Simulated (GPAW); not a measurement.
Consider Ge (diamond-type (Si)1-x(Ge)x, x = 1, Fd-3m).

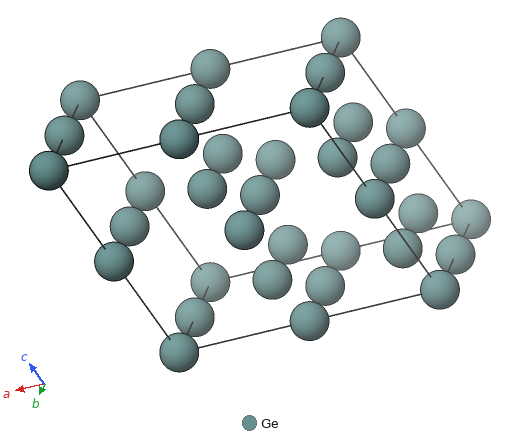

The structure (germanium teal). Some periodic images of atoms are drawn too.

```
Ge
1.0
     0.00000    5.65800    5.65800
     5.65800    0.00000    5.65800
     5.65800    5.65800    0.00000
Ge
16
Direct
  0.00000 0.00000 0.00000
  0.12500 0.12500 0.12500
  0.00000 0.00000 0.50000
  0.12500 0.12500 0.62500
  0.00000 0.50000 0.00000
  0.12500 0.62500 0.12500
  0.00000 0.50000 0.50000
  0.12500 0.62500 0.62500
  0.50000 0.00000 0.00000
  0.62500 0.12500 0.12500
  0.50000 0.00000 0.50000
  0.62500 0.12500 0.62500
  0.50000 0.50000 0.00000
  0.62500 0.62500 0.12500
  0.50000 0.50000 0.50000
  0.62500 0.62500 0.62500
```

Absorber: atom 1, with 4 Ge at 2.45 Å (tetrahedral). Method: GPAW, LDA, excited-electron core hole (neutral cell), 16-atom cell with 8.0 Å between holes, 4×4×4 k points, dipole transitions, Gaussian full width 1.96 eV up to 4 eV, rising linearly to 3.5 eV at 25 eV.

Q: Where do the maxima of the Ge K edge fall?

Main maxima up to 25 eV above the zero (height): 3.2 eV (1.65), 9.8 eV (1.13) and 17.6 eV (0.80). A K edge sees empty p states on the absorber. 

The Ge K spectrum (energy from the lowest empty level; intensity scaled to a mean of 1 over the first 20 eV):

```csv
E (eV),intensity
-2.0,0.01
-0.5,0.44
1.0,1.21
2.5,1.49
4.0,1.49
5.5,1.11
7.0,1.04
8.5,1.06
10.0,1.13
11.5,0.99
13.0,0.73
14.5,0.60
16.0,0.68
17.5,0.80
19.0,0.75
20.5,0.78
22.0,0.79
23.5,0.81
25.0,0.91
```

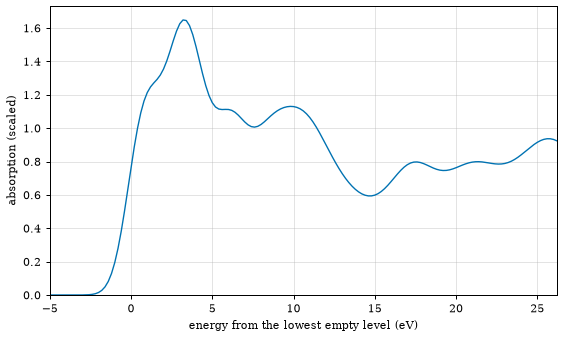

The Ge K edge.

The script folds with a Gaussian, whereas the core hole's own line is a Lorentzian, so the onset is too steep and the first peak too high. The unit cell's mesh shows no gap over 0.35 eV. That is right for a metallic compound; for a small-gap or correlated insulator it would be the fault of the functional or of the assumed magnetic order, and the hole would be screened too well.

Measured cost of the runs behind these results (GPAW, LDA, Ge, 16 atoms, cutoff 400 eV), all on 4 MPI ranks of AMD EPYC 9R45 (Zen 5), shared host:

| run | k-mesh | spectrum's k-mesh | empty bands | core hole | wall time |
| --- | --- | --- | --- | --- | --- |
| SCF | 4×4×4 | – | – | – | 11 s |
| core-level spectrum | 3×3×3 | 4×4×4 | 185 | XCH | 38 s |

[Banner, clock and machine lines of the logs are left out without a mark of their own.]

[Logs are printed without paths, hosts, clocks, repeated set-up lines and the standing remarks that a program may print on its own settings, such as how far it seeks lower states.]

[Hosts, paths, dates, database ids (printed as entryN), source tags and the programs' standing remarks are cut or masked in the printed files.]

[Lists of maxima count a maximum above −3 eV only where it reaches 4 % of the highest in the window and stands out from its surroundings by 2 % of it (1.5 % where it reaches 55 %); shoulders and weaker maxima are passed over, and of the rest the first, up to two pre-edge ones and the few strongest are named.]
